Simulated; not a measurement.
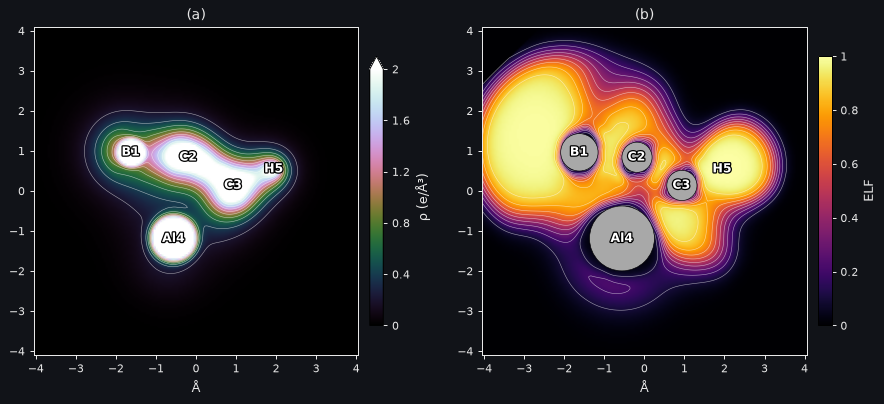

The picture shows: C2H3AlB (charge −1). (a) total electron density; (b) ELF on the plane of atoms Al4, C3 and H5. Grey discs cover the atomic cores in the ELF map.

Geometry: PBE0-D4/def2-TZVPD.

These are results of an electronic-structure code, RKS PBE0-D4/def2-TZVPPD, not measurements.

```yaml
atoms:
  - { symbol: B, position_ang: [1.8230, 0.1308, 0.7968] }
  - { symbol: C, position_ang: [0.8051, -0.8217, 0.4185] }
  - { symbol: C, position_ang: [-0.3770, -1.1450, -0.0801] }
  - { symbol: Al, position_ang: [-0.2503, 0.8459, -0.1748] }
  - { symbol: H, position_ang: [-0.7750, -2.1571, -0.1797] }
  - { symbol: H, position_ang: [-1.1668, 1.6683, 0.8613] }
  - { symbol: H, position_ang: [-0.0590, 1.4788, -1.6420] }
```

What does the map show?

The plane passes through B, C, Al and H nuclei. C–C (1.32 Å): ρ at the midpoint is about 2.3 e/Å³; the ELF peaks at about 0.90 between the atoms: a multiple bond. C–B (1.44 Å): the density is about 1.7 e/Å³ at the midpoint; the ELF peaks at about 0.95 between the atoms, as expected for localised, covalent bonding. C–Al (2.00 Å): the density is about 0.56 e/Å³ at the midpoint; the ELF peaks at about 0.85 in the valence shell of C, 0.7 Å from its nucleus, and is about 0.55 at the midpoint. Al–B (2.40 Å): ρ is about 0.41 e/Å³ halfway; the ELF peaks at about 0.80 in the valence shell of B, 1.0 Å from its nucleus, and is about 0.80 at the midpoint. C–H (1.09 Å): the density is about 2 e/Å³ at the midpoint; the ELF climbs to about 1 towards the hydrogen, as it does in any bond to H; an ordinary covalent bond to hydrogen. The ELF also peaks beside B1, away from the bonds: lone-pair regions.

A run of the PBE0-D4/def2-TZVPPD calculation behind this (7 atoms in its input) took 3.5 s on 2 threads of Arm Neoverse V2. Command: `dft run in.yaml --threads 2 --pin off --events-out ev --progress --plain --max-ram 4352MiB`. The host was shared, so the time is rough. The program was a development build.
